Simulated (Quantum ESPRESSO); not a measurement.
# Band gap under strain: Mo₂CO₂ MXene monolayer

Runs of a Mo₂CO₂ MXene monolayer, by PBE in Quantum ESPRESSO; each point is a run of its own.

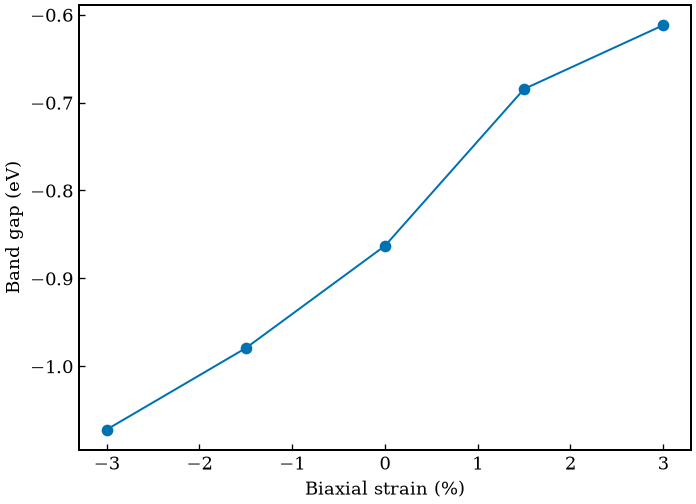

The gap is −0.86 eV in the starting cell, from which the strain counts, −1.07 eV at −3 % and −0.61 eV at +3 %. The gaps are taken between the mesh's k-points, so a finer mesh can make them a little smaller.

```
Biaxial strain (%)  Band gap (eV)
                −3          −1.07
              −1.5         −0.979
                 0         −0.863
               1.5         −0.684
                 3         −0.612
```

Unless a measurement is named, the values are calculated.

The run (Quantum ESPRESSO, whole script of 5 runs, PBE, Mo2CO2, k-mesh 12×12×1, cutoff 40 Ry) took 2.7 min on 2 MPI ranks of AMD EPYC 9R45 (Zen 5), shared host.

[This study's Quantum ESPRESSO runs used version 7.5.]
